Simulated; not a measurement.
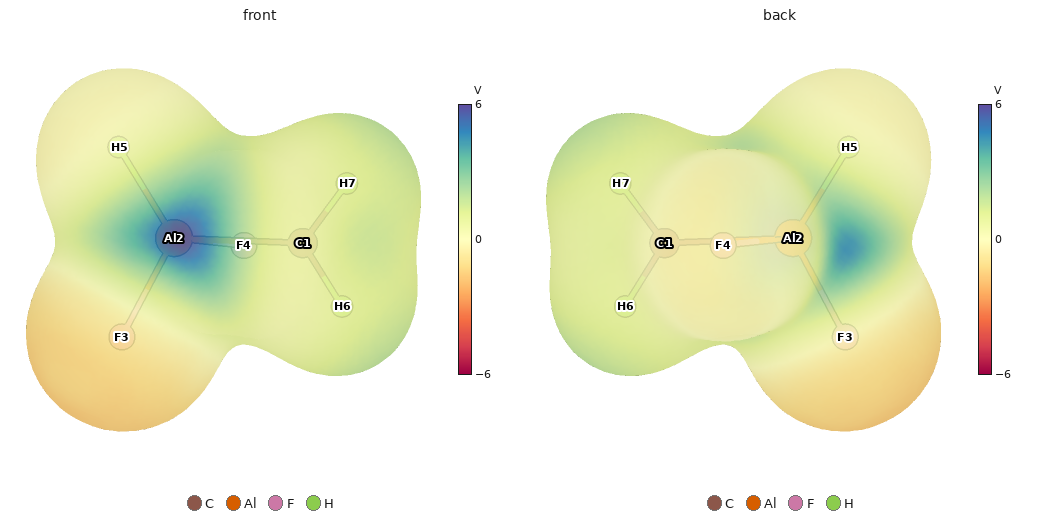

*CH3AlF2. The electrostatic potential painted on the density surface at 0.004 e/bohr³, seen from the front and from behind; red is negative and blue positive.*

Geometry: PBE0-D3(BJ)/def2-SVP.

These are results of an electronic-structure code, isolated molecule in a Gaussian basis; Kohn-Sham density functional theory, functional PBE0, not measurements.

```xyz
7

C     0.6012   -0.2121   -0.5923
Al   -0.7301   -0.4982    0.7906
F    -2.1235    0.4126    0.6967
F     0.8408    0.6772    0.6158
H    -0.5626   -1.5374    1.9577
H     0.4593    0.4777   -1.4337
H     1.5197   -0.8009   -0.7083
```

### Which sites attract a positive test charge, and which a negative one?

A positive charge is drawn to the negative regions and a negative charge to the positive ones. The most negative region (about −1.6 V) lies over F3, the most positive (about +5.4 V) over Al2.

Time and hardware: the run behind this (7 atoms in its input) needed 9 s on one thread of Arm Neoverse V1. The host was shared, so the time is rough. The program was a development build.
